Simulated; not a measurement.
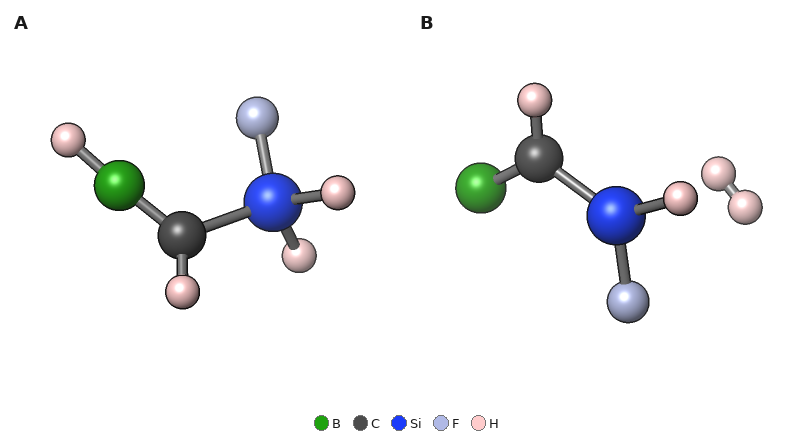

2 stationary structures of one formula. Geometries: PBE0-D4/def2-TZVP. Electronic energies: RHF-CCSD(T) (frozen core)/def2-TZVPP, without zero-point energy. No frequency run is at hand to confirm each as a minimum. Each is one conformer, not always the lowest.

> Rank them by energy, lowest first.

A is lowest (Cs); B lies 82.3 kcal/mol above it (C1).

Give E(B) − E(A) in kcal/mol at these levels too: PBE-D4/def2-TZVPP; PBE0-D4/def2-TZVP; RHF-CCSD(T) (frozen core)/def2-TZVPP; B3LYP-D4/def2-TZVPP; PBE0-D4/def2-TZVPP; r2SCAN-D4/def2-TZVPP; ωB97M-V/def2-TZVPP.

| level | E(B) − E(A) (kcal/mol) |
| --- | --- |
| PBE-D4/def2-TZVPP | +83.4 |
| PBE0-D4/def2-TZVP | +87.0 |
| RHF-CCSD(T) (frozen core)/def2-TZVPP | +82.3 |
| B3LYP-D4/def2-TZVPP | +84.3 |
| PBE0-D4/def2-TZVPP | +86.9 |
| r2SCAN-D4/def2-TZVPP | +87.1 |
| ωB97M-V/def2-TZVPP | +84.0 |

Time and hardware: 14 timed runs behind this (inputs of 8 atoms) took 1.9 to 73 s of wall time each (median 4 s), on 2 threads of Arm Neoverse V1. The hosts were shared, so the times are rough. The program was a development build.
